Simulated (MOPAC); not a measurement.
Run report: C2H6AlN, geometry relaxation (part 1 of 2)

The run: geometry relaxation of C2H6AlN. Method and program: PM6-D3, closed shell, dispersion D3 (MOPAC 23.2.5).

The atoms were displaced at random from an optimised geometry.

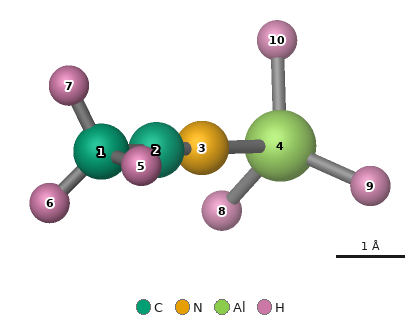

Figure 1. The starting structure (ball-and-stick view, seen at a tilt; atoms are numbered from 1 in the order of the input). Sticks mark near contacts. Bond lengths as drawn: Al–H 1.59 to 1.61 Å, Al–N 2.01 Å, C–C 1.46 Å, C–H 1.07 to 1.10 Å and C–N 1.13 Å.

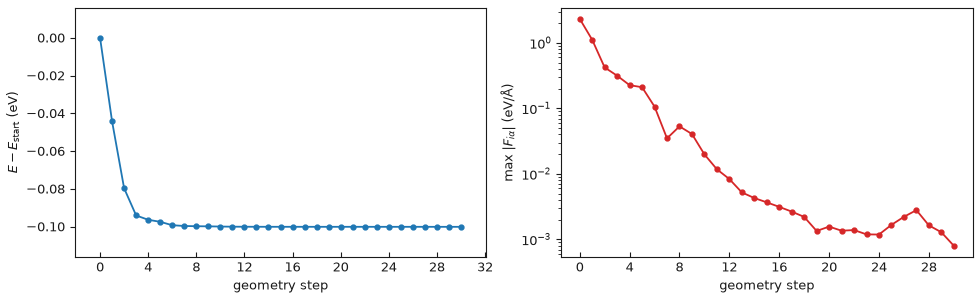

Figure 2. Progress of the relaxation, step by step (steps are counted from 0).

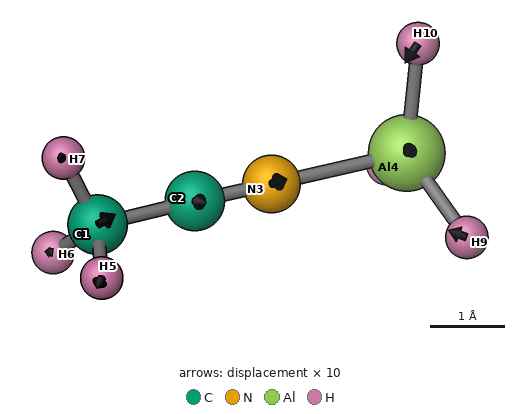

Figure 3. The starting structure with the displacements as black arrows, magnified 10 times (ball-and-stick view, seen at a tilt). The two geometries are laid on each other by the best rigid fit. H10 moves most after the best rigid fit: 0.033 Å. By element the largest moves are H 0.033 Å, C 0.032 Å, N 0.031 Å, Al 0.025 Å. Among the contacts that change: C1–H5 1.069 → 1.108 Å, Al4–H10 1.606 → 1.577 Å, C1–C2 1.462 → 1.438 Å, C2–N3 1.129 → 1.150 Å. Among the angles that change: C1–C2–N3 176.9° → 180.0°, C2–C1–H6 108.7° → 111.6°, H5–C1–H6 109.6° → 107.2°. Over 30 geometry steps the energy falls by 0.100 eV. Largest force component: 2.3 eV/Å at the start, 0.0008 eV/Å at the end. (Atoms are counted from 1 in the order of the input.)

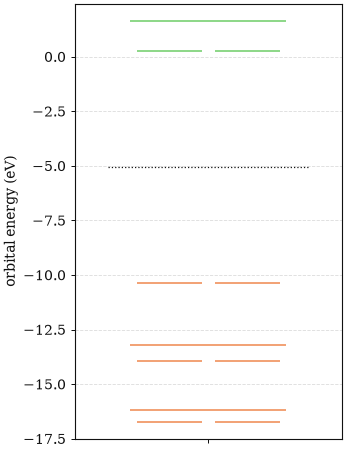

Figure 4. Orbital energies near the frontier; the dotted line parts filled from empty levels, and levels within 0.02 eV of each other stand side by side. Highest filled −10.35 eV, lowest empty 0.26 eV, 10.61 eV apart.

These pictures come from the run below.

The input (mol.mop):
```
PM6-D3 CYCLES=300 GRADIENTS EF GNORM=0.05 PRECISE DISP AUX(PRECISION=6) THREADS=1
C2H6AlN charge 0

C     -1.008139     1.553522    -1.208255
C     -0.338707     0.510665    -0.432603
N      0.182908    -0.255625     0.211884
Al     1.101114    -1.666390     1.319193
H     -1.487693     2.261005    -0.566366
H     -1.750219     1.085320    -1.857971
H     -0.265725     2.084131    -1.827001
H      0.535967    -2.981665     0.577154
H      0.500577    -1.330404     2.748533
H      2.633464    -1.283710     1.028681
```

Command:
```bash
mopac mol.mop
```

What the program printed:
```
MOPAC v23.2.5
PM6-D3 CALCULATION RESULTS

 *  PM6-D3     - CORRECT DISPERSION USING D3 METHOD
 *  PRECISE    - TIGHTER CRITERIA TO BE USED
 *  EF         - USE EF ROUTINE FOR MINIMUM SEARCH
 *  THREADS=1  - MULTI-THREADING NOT USED
 *  CYCLES=    - DO A MAXIMUM OF 300 STEPS
 *  GNORM      - EXIT WHEN GRADIENT NORM DROPS BELOW 0.050
 *  AUX        - OUTPUT AUXILIARY INFORMATION
 *  GRADIENTS  - ALL GRADIENTS TO BE PRINTED
 *  DISP       - PRINT DISPERSION AND HYDROGEN BOND ENERGIES
PM6-D3 CYCLES=300 GRADIENTS EF GNORM=0.05 PRECISE DISP AUX(PRECISION=6) THREADS=1
 C2H6AlN charge 0

   ATOM   CHEMICAL          X               Y               Z
  NUMBER   SYMBOL      (ANGSTROMS)     (ANGSTROMS)     (ANGSTROMS)

     1       C         -1.00813900  *   1.55352200  *  -1.20825500  *
     2       C         -0.33870700  *   0.51066500  *  -0.43260300  *
     3       N          0.18290800  *  -0.25562500  *   0.21188400  *
     4      Al          1.10111400  *  -1.66639000  *   1.31919300  *
     5       H         -1.48769300  *   2.26100500  *  -0.56636600  *
     6       H         -1.75021900  *   1.08532000  *  -1.85797100  *
     7       H         -0.26572500  *   2.08413100  *  -1.82700100  *
     8       H          0.53596700  *  -2.98166500  *   0.57715400  *
     9       H          0.50057700  *  -1.33040400  *   2.74853300  *
    10       H          2.63346400  *  -1.28371000  *   1.02868100  *

          CARTESIAN COORDINATES

    NO.       ATOM           X           Y           Z

     1         C         -1.0081      1.5535     -1.2083
     2         C         -0.3387      0.5107     -0.4326
     3         N          0.1829     -0.2556      0.2119
     4        Al          1.1011     -1.6664      1.3192
     5         H         -1.4877      2.2610     -0.5664
     6         H         -1.7502      1.0853     -1.8580
     7         H         -0.2657      2.0841     -1.8270
     8         H          0.5360     -2.9817      0.5772
     9         H          0.5006     -1.3304      2.7485
    10         H          2.6335     -1.2837      1.0287

           Empirical Formula: C2 H6 N Al  =    10 atoms

      MOLECULAR POINT GROUP   :   C1

      RHF CALCULATION, NO. OF DOUBLY OCCUPIED LEVELS = 11

          Geometry optimization using EF

          DIAGONAL MATRIX USED AS START HESSIAN

 CYCLE:     1 TIME:   0.008 TIME LEFT:  2.00D  GRAD.:   111.355 HEAT:  95.96773
 CYCLE:     2 TIME:   0.008 TIME LEFT:  2.00D  GRAD.:    61.393 HEAT:  94.94678
 CYCLE:     3 TIME:   0.008 TIME LEFT:  2.00D  GRAD.:    21.830 HEAT:  94.12989
 CYCLE:     4 TIME:   0.000 TIME LEFT:  2.00D  GRAD.:    12.587 HEAT:  93.79751
 CYCLE:     5 TIME:   0.008 TIME LEFT:  2.00D  GRAD.:     9.608 HEAT:  93.74455
 CYCLE:     6 TIME:   0.000 TIME LEFT:  2.00D  GRAD.:     9.469 HEAT:  93.71986
 CYCLE:     7 TIME:   0.000 TIME LEFT:  2.00D  GRAD.:     5.166 HEAT:  93.67836
 CYCLE:     8 TIME:   0.008 TIME LEFT:  2.00D  GRAD.:     1.685 HEAT:  93.66889
 CYCLE:     9 TIME:   0.000 TIME LEFT:  2.00D  GRAD.:     2.221 HEAT:  93.66589
 CYCLE:    10 TIME:   0.000 TIME LEFT:  2.00D  GRAD.:     1.973 HEAT:  93.66441
 CYCLE:    11 TIME:   0.008 TIME LEFT:  2.00D  GRAD.:     0.820 HEAT:  93.66186
 CYCLE:    12 TIME:   0.000 TIME LEFT:  2.00D  GRAD.:     0.707 HEAT:  93.66029
 CYCLE:    13 TIME:   0.000 TIME LEFT:  2.00D  GRAD.:     0.535 HEAT:  93.65955
 CYCLE:    14 TIME:   0.008 TIME LEFT:  2.00D  GRAD.:     0.312 HEAT:  93.65919
 CYCLE:    15 TIME:   0.000 TIME LEFT:  2.00D  GRAD.:     0.234 HEAT:  93.65897
 CYCLE:    16 TIME:   0.000 TIME LEFT:  2.00D  GRAD.:     0.199 HEAT:  93.65887
 CYCLE:    17 TIME:   0.008 TIME LEFT:  2.00D  GRAD.:     0.142 HEAT:  93.65881
 CYCLE:    18 TIME:   0.000 TIME LEFT:  2.00D  GRAD.:     0.122 HEAT:  93.65877
 CYCLE:    19 TIME:   0.000 TIME LEFT:  2.00D  GRAD.:     0.099 HEAT:  93.65874
 CYCLE:    20 TIME:   0.008 TIME LEFT:  2.00D  GRAD.:     0.083 HEAT:  93.65872
 CYCLE:    21 TIME:   0.000 TIME LEFT:  2.00D  GRAD.:     0.077 HEAT:  93.65870
 CYCLE:    22 TIME:   0.000 TIME LEFT:  2.00D  GRAD.:     0.075 HEAT:  93.65868
 CYCLE:    23 TIME:   0.008 TIME LEFT:  2.00D  GRAD.:     0.065 HEAT:  93.65866
 CYCLE:    24 TIME:   0.000 TIME LEFT:  2.00D  GRAD.:     0.058 HEAT:  93.65865
 CYCLE:    25 TIME:   0.000 TIME LEFT:  2.00D  GRAD.:     0.067 HEAT:  93.65864
 CYCLE:    26 TIME:   0.000 TIME LEFT:  2.00D  GRAD.:     0.094 HEAT:  93.65863
 CYCLE:    27 TIME:   0.008 TIME LEFT:  2.00D  GRAD.:     0.123 HEAT:  93.65861
 CYCLE:    28 TIME:   0.000 TIME LEFT:  2.00D  GRAD.:     0.148 HEAT:  93.65857
 CYCLE:    29 TIME:   0.000 TIME LEFT:  2.00D  GRAD.:     0.084 HEAT:  93.65853
 CYCLE:    30 TIME:   0.008 TIME LEFT:  2.00D  GRAD.:     0.066 HEAT:  93.65852
 CYCLE:    31 TIME:   0.000 TIME LEFT:  2.00D  GRAD.:     0.048 HEAT:  93.65851

     GRADIENT =  0.04761 IS LESS THAN CUTOFF =  0.05000

 -------------------------------------------------------------------------------
 PM6-D3 CYCLES=300 GRADIENTS EF GNORM=0.05 PRECISE DISP AUX(PRECISION=6) THREADS=1
 C2H6AlN charge 0

     GEOMETRY OPTIMISED USING EIGENVECTOR FOLLOWING (EF).
     SCF FIELD WAS ACHIEVED

                              PM6-D3 CALCULATION

          FINAL HEAT OF FORMATION =         93.65851 KCAL/MOL =     391.86721 KJ/MOL

          TOTAL ENERGY            =     -12764.34773 KCAL/MOL = ELECTRONIC ENERGY + CORE-CORE REPULSION
          ENERGY OF ATOMS         =      12859.08395 KCAL/MOL
                              SUM =         94.73622 KCAL/MOL
          DISPERSION ENERGY       =         -1.07771 KCAL/MOL
                              SUM =         93.65851 KCAL/MOL = FINAL HEAT OF FORMATION

          TOTAL ENERGY            =       -553.51451 EV
          ELECTRONIC ENERGY       =      -1731.08782 EV
          CORE-CORE REPULSION     =       1177.57332 EV
          COSMO AREA              =        128.54 SQUARE ANGSTROMS
          COSMO VOLUME            =        111.39 CUBIC ANGSTROMS

          GRADIENT NORM           =          0.04761          =       0.01506 PER ATOM
          IONIZATION POTENTIAL    =         10.345130 EV
          HOMO LUMO ENERGIES (EV) =        -10.345  0.263
          NO. OF FILLED LEVELS    =         11
          MOLECULAR WEIGHT        =         71.0576         POINT GROUP:  C3

          MOLECULAR DIMENSIONS (Angstroms)

            Atom       Atom       Distance
            H     9    H     7     5.73979
            H     5    H    10     4.07872
            H     5    H     8     2.42582

          SCF CALCULATIONS        =         36

          WALL-CLOCK TIME         =      0.102 SECONDS
          COMPUTATION TIME        =      0.099 SECONDS

       FINAL  POINT  AND  DERIVATIVES

   PARAMETER     ATOM    TYPE            VALUE        GRADIENT
      1          1  C    CARTESIAN X    -0.995235     -0.003307  KCAL/ANGSTROM
      2          1  C    CARTESIAN Y     1.536348     -0.011349  KCAL/ANGSTROM
      3          1  C    CARTESIAN Z    -1.205536      0.009995  KCAL/ANGSTROM
      4          2  C    CARTESIAN X    -0.337818      0.016296  KCAL/ANGSTROM
      5          2  C    CARTESIAN Y     0.530158      0.012519  KCAL/ANGSTROM
      6          2  C    CARTESIAN Z    -0.415784     -0.004343  KCAL/ANGSTROM
      7          3  N    CARTESIAN X     0.187371     -0.016477  KCAL/ANGSTROM
      8          3  N    CARTESIAN Y    -0.274114      0.003747  KCAL/ANGSTROM
      9          3  N    CARTESIAN Z     0.215650      0.004080  KCAL/ANGSTROM
     10          4 Al    CARTESIAN X     1.104643      0.001432  KCAL/ANGSTROM
     11          4 Al    CARTESIAN Y    -1.677288     -0.004692  KCAL/ANGSTROM
     12          4 Al    CARTESIAN Z     1.316125     -0.015617  KCAL/ANGSTROM
     13          5  H    CARTESIAN X    -1.508900      0.018466  KCAL/ANGSTROM
     14          5  H    CARTESIAN Y     2.284145     -0.007237  KCAL/ANGSTROM
     15          5  H    CARTESIAN Z    -0.569291      0.003724  KCAL/ANGSTROM
     16          6  H    CARTESIAN X    -1.759635      0.004044  KCAL/ANGSTROM
     17          6  H    CARTESIAN Y     1.095259      0.000868  KCAL/ANGSTROM
     18          6  H    CARTESIAN Z    -1.875634     -0.011555  KCAL/ANGSTROM
     19          7  H    CARTESIAN X    -0.277599     -0.015246  KCAL/ANGSTROM
     20          7  H    CARTESIAN Y     2.087604     -0.005402  KCAL/ANGSTROM
     21          7  H    CARTESIAN Z    -1.845035      0.004082  KCAL/ANGSTROM
     22          8  H    CARTESIAN X     0.538015     -0.000274  KCAL/ANGSTROM
     23          8  H    CARTESIAN Y    -2.952440      0.002868  KCAL/ANGSTROM
     24          8  H    CARTESIAN Z     0.581884     -0.002615  KCAL/ANGSTROM
     25          9  H    CARTESIAN X     0.495194      0.001765  KCAL/ANGSTROM
     26          9  H    CARTESIAN Y    -1.302968      0.004825  KCAL/ANGSTROM
     27          9  H    CARTESIAN Z     2.721360      0.007417  KCAL/ANGSTROM
     28         10  H    CARTESIAN X     2.596783     -0.006699  KCAL/ANGSTROM
     29         10  H    CARTESIAN Y    -1.259617      0.003853  KCAL/ANGSTROM
     30         10  H    CARTESIAN Z     1.024135      0.004833  KCAL/ANGSTROM

   ATOM   CHEMICAL          X               Y               Z
  NUMBER   SYMBOL      (ANGSTROMS)     (ANGSTROMS)     (ANGSTROMS)

     1       C         -0.99523524  *   1.53634808  *  -1.20553647  *
     2       C         -0.33781791  *   0.53015821  *  -0.41578351  *
     3       N          0.18737122  *  -0.27411406  *   0.21564993  *
     4      Al          1.10464325  *  -1.67728832  *   1.31612476  *
     5       H         -1.50890037  *   2.28414532  *  -0.56929062  *
     6       H         -1.75963468  *   1.09525855  *  -1.87563403  *
     7       H         -0.27759852  *   2.08760433  *  -1.84503539  *
     8       H          0.53801456  *  -2.95243965  *   0.58188360  *
     9       H          0.49519400  *  -1.30296836  *   2.72136030  *
    10       H          2.59678349  *  -1.25961731  *   1.02413549  *

                             CARTESIAN COORDINATES

   1    C       -0.995235238     1.536348077    -1.205536467
   2    C       -0.337817914     0.530158214    -0.415783512
   3    N        0.187371222    -0.274114064     0.215649930
   4   Al        1.104643249    -1.677288318     1.316124758
   5    H       -1.508900367     2.284145318    -0.569290617
   6    H       -1.759634678     1.095258552    -1.875634029
   7    H       -0.277598523     2.087604325    -1.845035394
   8    H        0.538014555    -2.952439654     0.581883599
   9    H        0.495193998    -1.302968359     2.721360303
  10    H        2.596783487    -1.259617315     1.024135494

           Empirical Formula: C2 H6 N Al  =    10 atoms

      MOLECULAR POINT GROUP   :   C3

                  EIGENVALUES
 -33.29852 -27.94488 -19.52261 -16.71812 -16.71754 -16.19485 -13.96047 -13.96017
 -13.19804 -10.34552 -10.34513   0.26269   0.26270   1.63497   2.74336   3.96559
   3.96586   4.75366   5.25061   5.92667   6.74017   6.74055 118.32082 118.32090
 118.73131 119.12644 119.12657

              NET ATOMIC CHARGES AND DIPOLE CONTRIBUTIONS

  ATOM NO.   TYPE          CHARGE      No. of ELECS.   s-Pop       p-Pop       d-Pop
    1          C          -0.443417        4.4434     1.07092     3.37250
    2          C           0.156322        3.8437     1.10460     2.73908
    3          N          -0.087775        5.0878     1.63958     3.44819
    4         Al           0.076319        2.9237     1.05597     1.83942     0.02829
    5          H           0.201977        0.7980     0.79802
    6          H           0.201987        0.7980     0.79801
    7          H           0.201978        0.7980     0.79802
    8          H          -0.102457        1.1025     1.10246
    9          H          -0.102456        1.1025     1.10246
   10          H          -0.102478        1.1025     1.10248
 DIPOLE           X         Y         Z       TOTAL
 POINT-CHG.    -3.035     4.645    -3.645     6.638
 HYBRID        -0.248     0.379    -0.298     0.542
 SUM           -3.283     5.024    -3.942     7.181

          ATOMIC ORBITAL ELECTRON POPULATIONS

     Atom    s        px        py        pz      x^2-y^2     xz        z^2       yz        xy
    1  C   1.07092   1.15644   1.08367   1.13240
    2  C   1.10460   0.91133   0.91520   0.91255
    3  N   1.63958   1.13991   1.16134   1.14694
    4 Al   1.05597   0.68163   0.52678   0.63100   0.00525   0.00524   0.00477   0.00724   0.00579
    5  H   0.79802
    6  H   0.79801
    7  H   0.79802
    8  H   1.10246
    9  H   1.10246
   10  H   1.10248

 *                    *
 * JOB ENDED NORMALLY *
 *                    *

 TOTAL JOB TIME:             0.10 SECONDS

 == MOPAC DONE ==
```

Trajectory as extended XYZ (Å, eV, eV/Å), 22 of the 31 frames kept, from step=0 to step=30:
```
10
Properties=species:S:1:pos:R:3:forces:R:3 step=0 energy=4.16155
C    -1.0081    1.5535   -1.2083    1.0144  -1.2841   0.1139
C    -0.3387    0.5107   -0.4326   -1.3981   2.3328  -1.5092
N     0.1829   -0.2556    0.2119    1.3131  -2.0232   1.5461
Al    1.1011   -1.6664    1.3192    0.2584  -0.4860  -0.2798
H    -1.4877    2.2610   -0.5664   -0.4718   0.6610   0.5015
H    -1.7502    1.0853   -1.8580   -0.3508   0.0216  -0.3513
H    -0.2657    2.0841   -1.8270   -0.0031   0.1452  -0.1667
H     0.5360   -2.9817    0.5772    0.2275   0.6840   0.3122
H     0.5006   -1.3304    2.7485    0.0776   0.0255  -0.2668
H     2.6335   -1.2837    1.0287   -0.6672  -0.0768   0.1001
10
Properties=species:S:1:pos:R:3:forces:R:3 step=1 energy=4.11728
C    -1.0045    1.5478   -1.2075    0.5845  -0.6491  -0.1134
C    -0.3463    0.5242   -0.4410    0.7671  -0.9234   1.1171
N     0.1882   -0.2649    0.2207   -0.5811   0.7938  -0.7878
Al    1.1014   -1.6668    1.3177    0.2656  -0.4867  -0.1499
H    -1.4903    2.2648   -0.5635   -0.3876   0.5356   0.3576
H    -1.7522    1.0857   -1.8599   -0.3294   0.0416  -0.3382
H    -0.2661    2.0852   -1.8279   -0.0109   0.1533  -0.1791
H     0.5369   -2.9777    0.5790    0.1919   0.5796   0.2607
H     0.5008   -1.3299    2.7471    0.0793   0.0189  -0.2534
H     2.6301   -1.2836    1.0292   -0.5795  -0.0637   0.0864
```
